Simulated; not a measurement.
# Nudged elastic band, with input and output: CH7AlN (part 2 of 2)

Continued. System: CH7AlN, multiplicity 2. Method: UKS B3LYP/6-31G*. It belongs to a series of runs on one base structure; here: band between the two ends.

Geometry of the input (Å):
```
Al 0.0136  -0.0459  -0.1339
H  -0.0641  -0.2458  1.4440
C  1.6977  0.0687  -1.1386
H  2.2616  -0.8719  -1.0698
H  1.5470  0.2832  -2.2037
H  2.3506  0.8528  -0.7319
N  -1.5551  0.0671  -0.9770
H  -2.4551  0.0149  -0.5148
H  -1.6824  0.1927  -1.9740
H  -0.2330  -0.3159  3.9738
```

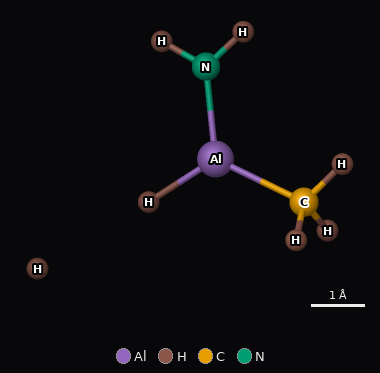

The starting structure (ball-and-stick view, seen at a tilt). Sticks mark near contacts.

```
Total energy: -9236.54369945 eV, -339.4367202006 hartree
Atom 0 at     0.020625    -0.022179    -0.047060 Å, force     0.007981    -0.000668     0.010837 eV/Å
Atom 1 at    -0.054770    -0.178519     1.572836 Å, force    -0.000338    -0.002022    -0.002926 eV/Å
Atom 2 at     1.702321     0.070182    -1.059234 Å, force    -0.006018    -0.008208     0.003490 eV/Å
Atom 3 at     2.221023    -0.897606    -1.046963 Å, force     0.001880     0.004351     0.001347 eV/Å
Atom 4 at     1.546201     0.345877    -2.108894 Å, force     0.001845    -0.000595    -0.002643 eV/Å
Atom 5 at     2.392596     0.801544    -0.620653 Å, force     0.001139     0.003832    -0.001938 eV/Å
Atom 6 at    -1.557951     0.052647    -0.872785 Å, force    -0.008344     0.002119    -0.001396 eV/Å
Atom 7 at    -2.451837    -0.000801    -0.398771 Å, force     0.002828     0.001169    -0.006136 eV/Å
Atom 8 at    -1.697274     0.152159    -1.871442 Å, force    -0.002277    -0.000172     0.003134 eV/Å
Atom 9 at    -0.240335    -0.323404     3.127166 Å, force     0.001305     0.000194    -0.003769 eV/Å
Dipole moment:    -0.118028     0.033773    -0.373942 e Å
this run last wrote the band of iteration 14 to [file]
```

The last band as extended XYZ (Å, eV, eV/Å)
```
10
Properties=species:S:1:pos:R:3:forces:R:3 image=0 energy=-9236.55652
Al    0.0136   -0.0459   -0.1339   -0.0036   0.0006  -0.0048
H    -0.0641   -0.2458    1.4440    0.0009   0.0012   0.0027
C     1.6977    0.0687   -1.1386    0.0121  -0.0063  -0.0084
H     2.2616   -0.8719   -1.0698   -0.0066   0.0197  -0.0018
H     1.5470    0.2832   -2.2037    0.0060  -0.0038   0.0190
H     2.3506    0.8528   -0.7319   -0.0116  -0.0125  -0.0090
N    -1.5551    0.0671   -0.9770   -0.0006   0.0023   0.0037
H    -2.4551    0.0149   -0.5148    0.0012  -0.0031  -0.0006
H    -1.6824    0.1927   -1.9740    0.0023   0.0022   0.0004
H    -0.2330   -0.3159    3.9738   -0.0002  -0.0003  -0.0012
10
Properties=species:S:1:pos:R:3:forces:R:3 image=1 energy=-9236.55324
Al    0.0249   -0.0247   -0.0888    0.0134   0.0005  -0.0063
H    -0.0364   -0.1787    1.5000   -0.0012  -0.0016  -0.0041
C     1.7022    0.0679   -1.1077   -0.0086  -0.0073   0.0045
H     2.2319   -0.8939   -1.0805   -0.0011   0.0064   0.0002
H     1.5478    0.3268   -2.1617    0.0031  -0.0014  -0.0024
H     2.3859    0.8120   -0.6791   -0.0006   0.0024  -0.0042
N    -1.5541    0.0537   -0.9148   -0.0322   0.0020  -0.0133
H    -2.4484    0.0019   -0.4409    0.0170   0.0006   0.0005
H    -1.6961    0.1524   -1.9132    0.0118   0.0000   0.0088
H    -0.2771   -0.3175    3.5609   -0.0017  -0.0016   0.0163
10
Properties=species:S:1:pos:R:3:forces:R:3 image=2 energy=-9236.54345
Al    0.0206   -0.0222   -0.0471    0.0080  -0.0007   0.0108
H    -0.0548   -0.1785    1.5728   -0.0003  -0.0020  -0.0029
C     1.7023    0.0702   -1.0592   -0.0060  -0.0082   0.0035
H     2.2210   -0.8976   -1.0470    0.0019   0.0044   0.0013
H     1.5462    0.3459   -2.1089    0.0018  -0.0006  -0.0026
H     2.3926    0.8015   -0.6207    0.0011   0.0038  -0.0019
N    -1.5580    0.0526   -0.8728   -0.0083   0.0021  -0.0014
H    -2.4518   -0.0008   -0.3988    0.0028   0.0012  -0.0061
H    -1.6973    0.1522   -1.8714   -0.0023  -0.0002   0.0031
H    -0.2403   -0.3234    3.1272    0.0013   0.0002  -0.0038
10
Properties=species:S:1:pos:R:3:forces:R:3 image=3 energy=-9237.07793
Al    0.0251   -0.0212   -0.0856    0.0168   0.0096  -0.1351
H    -0.1109   -0.2354    2.0038   -0.1962  -0.1637   1.6023
C     1.7200    0.0788   -1.0824    0.0623   0.0026  -0.0949
H     2.2286   -0.8929   -1.0591    0.0218  -0.0057  -0.0353
H     1.5628    0.3634   -2.1281    0.0548   0.0166  -0.1009
H     2.3953    0.8077   -0.6198    0.0191   0.0156  -0.0301
N    -1.5652    0.0576   -0.8967   -0.0218   0.0062  -0.0539
H    -2.4527   -0.0012   -0.4113   -0.0092   0.0048  -0.0449
H    -1.7115    0.1642   -1.8936   -0.0754   0.0107  -0.0937
H    -0.2109   -0.3209    2.8469    0.1277   0.1033  -1.0136
10
Properties=species:S:1:pos:R:3:forces:R:3 image=4 energy=-9237.35557
Al    0.0253    0.0317   -0.1693    0.0207   0.0081  -0.0290
H    -0.1495   -0.2599    2.3753   -0.0206  -0.0195   0.1874
C     1.7375    0.0903   -1.1636    0.0198  -0.0107  -0.0477
H     2.2312   -0.8894   -1.1217   -0.0085   0.0126  -0.0256
H     1.6036    0.3666   -2.2158    0.0194   0.0055  -0.0515
H     2.4169    0.8128   -0.6969    0.0173   0.0137  -0.0324
N    -1.5677    0.0567   -0.9873   -0.0455   0.0096  -0.0530
H    -2.4463    0.0088   -0.4833    0.0139   0.0081  -0.0430
H    -1.7409    0.1364   -1.9838   -0.0062  -0.0071  -0.0404
H    -0.2296   -0.3541    3.1207   -0.0103  -0.0202   0.1353
10
Properties=species:S:1:pos:R:3:forces:R:3 image=5 energy=-9237.44455
Al    0.0308    0.0566   -0.2222    0.0280   0.0054  -0.0103
H    -0.1735   -0.2451    2.7110   -0.0064  -0.0064   0.0675
C     1.7345    0.0873   -1.2455   -0.0102  -0.0112  -0.0149
H     2.2159   -0.8981   -1.2022   -0.0004   0.0024  -0.0116
H     1.5804    0.3479   -2.2999   -0.0066   0.0032  -0.0176
H     2.4352    0.8082   -0.8093    0.0072   0.0098  -0.0143
N    -1.5515    0.0570   -1.0654    0.0237   0.0034   0.0210
H    -2.4374    0.0231   -0.5748   -0.0228   0.0045  -0.0402
H    -1.7049    0.0980   -2.0672   -0.0083  -0.0034  -0.0381
H    -0.2488   -0.3349    3.4498   -0.0042  -0.0077   0.0584
10
Properties=species:S:1:pos:R:3:forces:R:3 image=6 energy=-9237.47652
Al    0.0364   -0.0826   -0.2787    0.0292  -0.0003  -0.0096
H    -0.1917   -0.2588    3.0103   -0.0019  -0.0020   0.0227
C     1.7273    0.0704   -1.3156   -0.0011  -0.0215   0.0005
H     2.2585   -0.8898   -1.3228   -0.0022   0.0107  -0.0064
H     1.5348    0.3638   -2.3554   -0.0040   0.0037  -0.0051
H     2.4006    0.8095   -0.8665   -0.0017   0.0055  -0.0058
N    -1.5312    0.0601   -1.1371   -0.0327  -0.0009   0.0067
H    -2.4329   -0.0133   -0.6805   -0.0009   0.0008  -0.0169
H    -1.6572    0.2211   -2.1314    0.0166   0.0040  -0.0082
H    -0.2641   -0.2804    3.7519   -0.0014   0.0000   0.0221
10
Properties=species:S:1:pos:R:3:forces:R:3 image=7 energy=-9237.48501
Al    0.0196   -0.3605   -0.3739    0.0187  -0.0004  -0.0051
H    -0.1686   -0.2421    3.1580   -0.0003  -0.0004   0.0073
C     1.7125    0.0326   -1.3442   -0.0050  -0.0171   0.0033
H     2.3161   -0.8755   -1.4623   -0.0039   0.0099  -0.0024
H     1.5083    0.4429   -2.3415   -0.0001   0.0018  -0.0009
H     2.3215    0.7579   -0.7915   -0.0006   0.0023  -0.0009
N    -1.5326    0.0350   -1.1805   -0.0179   0.0014  -0.0041
H    -2.4481   -0.1213   -0.7754    0.0026  -0.0009  -0.0038
H    -1.6266    0.4464   -2.1040    0.0064   0.0022  -0.0009
H    -0.2216   -0.1155    3.8896    0.0000   0.0012   0.0076
10
Properties=species:S:1:pos:R:3:forces:R:3 image=8 energy=-9237.48573
Al   -0.0231   -0.6067   -0.4917    0.0046  -0.0004   0.0002
H    -0.1020   -0.2240    3.1178    0.0003  -0.0015   0.0007
C     1.6876   -0.0017   -1.3097    0.0039  -0.0021   0.0014
H     2.3426   -0.8499   -1.5406   -0.0062   0.0039   0.0003
H     1.5025    0.5543   -2.2380   -0.0004  -0.0006   0.0024
H     2.2350    0.6540   -0.6211   -0.0024  -0.0028  -0.0026
N    -1.5536    0.0072   -1.1982    0.0131   0.0001  -0.0034
H    -2.4813   -0.2224   -0.8627   -0.0045  -0.0007  -0.0010
H    -1.6147    0.6389   -1.9907   -0.0089   0.0024  -0.0037
H    -0.1124    0.0501    3.8092    0.0006   0.0017   0.0056
10
Properties=species:S:1:pos:R:3:forces:R:3 image=9 energy=-9237.48593
Al   -0.0782   -0.7138   -0.5623   -0.0016  -0.0009   0.0014
H    -0.0074   -0.2042    3.0629    0.0002   0.0001   0.0013
C     1.6573   -0.0124   -1.2381   -0.0027   0.0007   0.0039
H     2.2789   -0.8194   -1.6433    0.0012  -0.0021  -0.0018
H     1.4972    0.7303   -2.0303    0.0000   0.0011  -0.0015
H     2.2273    0.4635   -0.4312    0.0005   0.0000  -0.0005
N    -1.5853   -0.0231   -1.2481    0.0175   0.0018  -0.0029
H    -2.5233   -0.2971   -0.9817   -0.0082  -0.0015   0.0003
H    -1.6211    0.7034   -1.9564   -0.0077   0.0011  -0.0024
H     0.0351    0.1726    3.7026    0.0008  -0.0002   0.0023
10
Properties=species:S:1:pos:R:3:forces:R:3 image=10 energy=-9237.48606
Al   -0.1645   -0.7570   -0.6171   -0.0025   0.0055  -0.0027
H     0.1359   -0.1844    3.0563    0.0019   0.0054   0.0094
C     1.6072   -0.0151   -1.1381    0.0008  -0.0004  -0.0018
H     2.2171   -0.7757   -1.6405   -0.0005   0.0018   0.0015
H     1.4893    0.8366   -1.8205   -0.0002  -0.0029   0.0017
H     2.1679    0.3231   -0.2589   -0.0004  -0.0002  -0.0018
N    -1.6279   -0.0379   -1.3662   -0.0005   0.0024   0.0010
H    -2.5784   -0.3340   -1.1786    0.0019   0.0004  -0.0023
H    -1.6264    0.7283   -2.0327    0.0014  -0.0059   0.0038
H     0.2604    0.2161    3.6706   -0.0019  -0.0061  -0.0088
```

Summary

```csv
quantity,value
outcome,converged
"highest image above the start",0.013 eV
"highest image above the end",0.943 eV
wall time,8.6 min
peak memory,0.17 GiB
```

Remarks

Whether the highest image is a saddle point, and of what order, was not checked.

Hardware used: one thread of Intel Xeon Platinum 8375C (Ice Lake). The host was shared with other jobs. The program was a development build.
